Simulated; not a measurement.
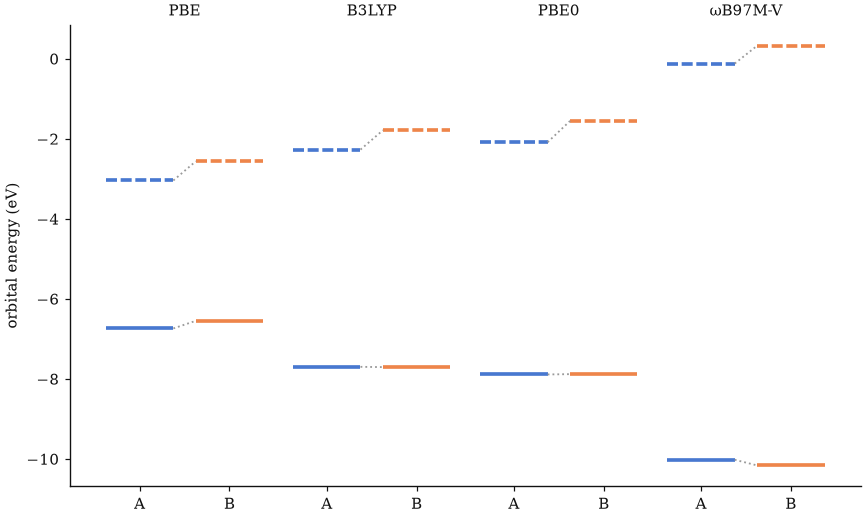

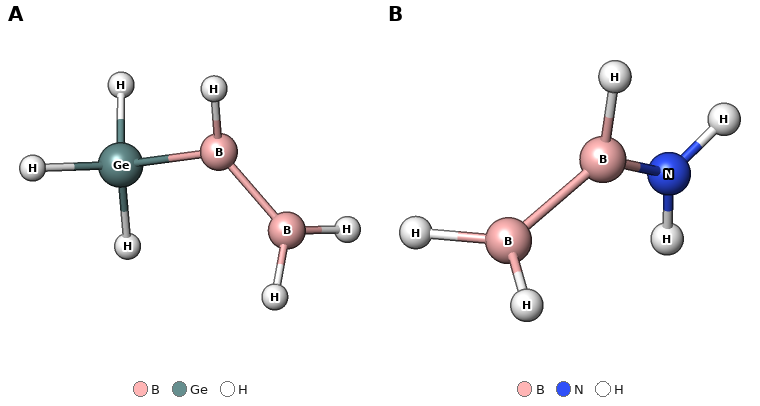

One change: A, B₂GeH₆ (SMILES B[BH][GeH3]), becomes B, B₂NH₅ (SMILES BBN). GeH₃ on B is replaced by NH₂. HOMO (solid) and LUMO (dashed) computed in def2-TZVPP at PBE0-D4/def2-TZVP geometries, both minima by their frequencies, gas phase. Empty levels above zero depend strongly on the basis.

**What does the change do to HOMO and LUMO?**

PBE: the HOMO rises by 0.19 eV, the LUMO rises by 0.48 eV, and the separation goes from 3.70 to 3.99 eV. B3LYP: the HOMO hardly moves, the LUMO rises by 0.48 eV, and the separation goes from 5.43 to 5.92 eV. PBE0: the HOMO hardly moves, the LUMO rises by 0.53 eV, and the separation goes from 5.80 to 6.33 eV. ωB97M-V: the HOMO falls by 0.14 eV, the LUMO rises by 0.45 eV, and the separation goes from 9.90 to 10.49 eV.

**Do the functionals agree on the effect?**

Not on every direction; the HOMO shift lies between −0.14 and 0.19 eV and the LUMO shift between 0.45 and 0.53 eV, while the separations themselves differ by up to 6.5 eV between functionals.
